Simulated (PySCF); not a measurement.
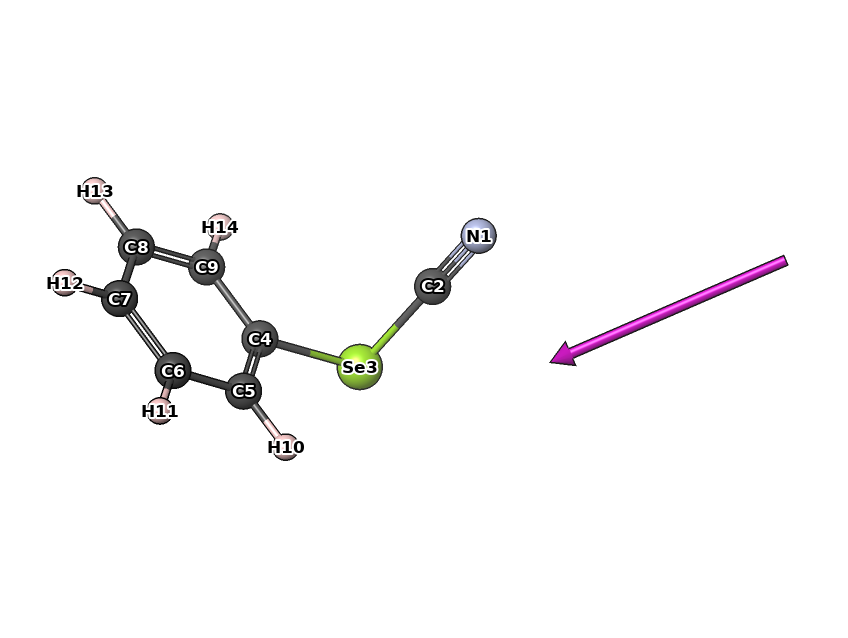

The arrow beside the molecule shows the direction of the dipole moment, from the negative to the positive end (its length means nothing). Computed geometry: GFN2-xTB optimisation. No frequency run is at hand to confirm it as a minimum. Level of theory: PBE0/def2-SVPD, gas phase (PySCF 2.14.0).

Question: How large is the dipole moment?

Answer: 4.59 D; it points from the side of N1 to the side of H12 (the outermost atoms at the two ends).

The geometry is semi-empirical. Around Se such bond lengths and angles can be off by a tenth of an ångström or more and by several degrees, and values that hang on the shape move with them.

Timing: the TDDFT PBE0/def2-SVPD run behind this (14 atoms in its input) took 45 s on one thread (processor not recorded).
